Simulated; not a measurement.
# Which axis? Three views of KLuSe₂

KLuSe₂, tetragonal, space group P4̄m2 (No. 115), with a = 4.344 Å and c = 7.674 Å. The picture shows the structure after relaxing cell and atoms with PBEsol.

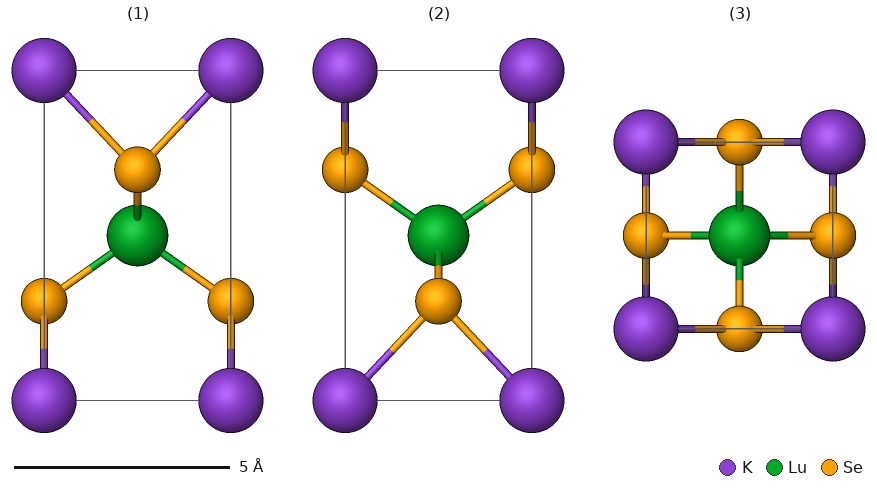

**Which panel looks down c?** Panel (3). Down c the outline of a tetragonal cell is a square, 4.34 Å on a side. The other two show rectangles of 4.34 by 7.67 Å.

Atoms that lie behind one another merge in such a view: the 13 balls drawn show at 8 places down a, 8 places down b and 9 places down c.

The structure was constructed for the calculation and doesn't come from an experiment.

The run (cell relaxation, PBEsol, KLuSe2, 4 atoms, k-mesh 6×6×4, cutoff 420 eV) took 22 s on 2 threads of Intel Xeon 6975P-C (Granite Rapids), shared host.
